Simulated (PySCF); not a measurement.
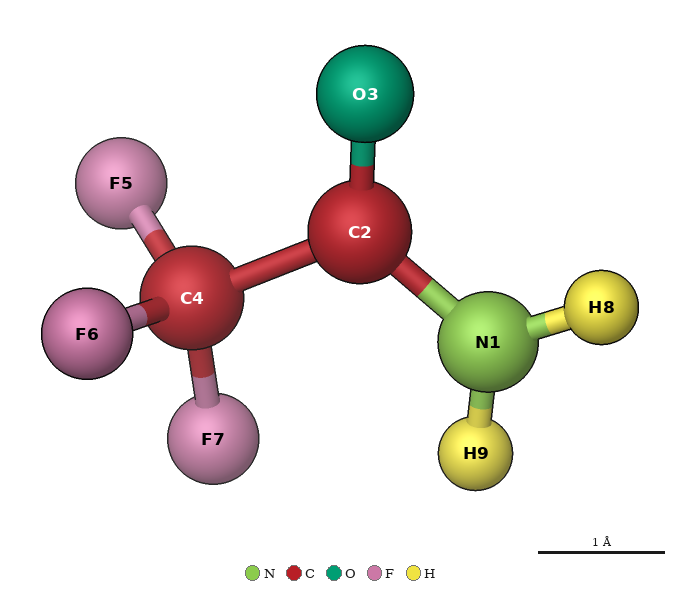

The atoms are numbered. Computed geometry: PBE0-D3(BJ)/def2-SVP optimisation. No frequency run is at hand to confirm it as a minimum.

What is the geometry at C2?

C2 has 3 neighbours (N1 at 1.35, O3 at 1.21, C4 at 1.54 Å); the arrangement is trigonal planar.

What is the geometry at N1?

N1 has 3 neighbours (C2 at 1.35, H8 at 1.01, H9 at 1.01 Å); the arrangement is trigonal planar.

What is the geometry at C4?

C4 has 4 neighbours (C2 at 1.54, F5 at 1.32, F6 at 1.33, F7 at 1.34 Å); the arrangement is tetrahedral.

What is the dihedral angle N1–C2–C4–F5?

133° in size, that is anticlinal.

Timing: the PBE0-D3(BJ)/def2-SVP geometry optimisation behind this (9 atoms in its input) took 64 s on one thread (processor not recorded).
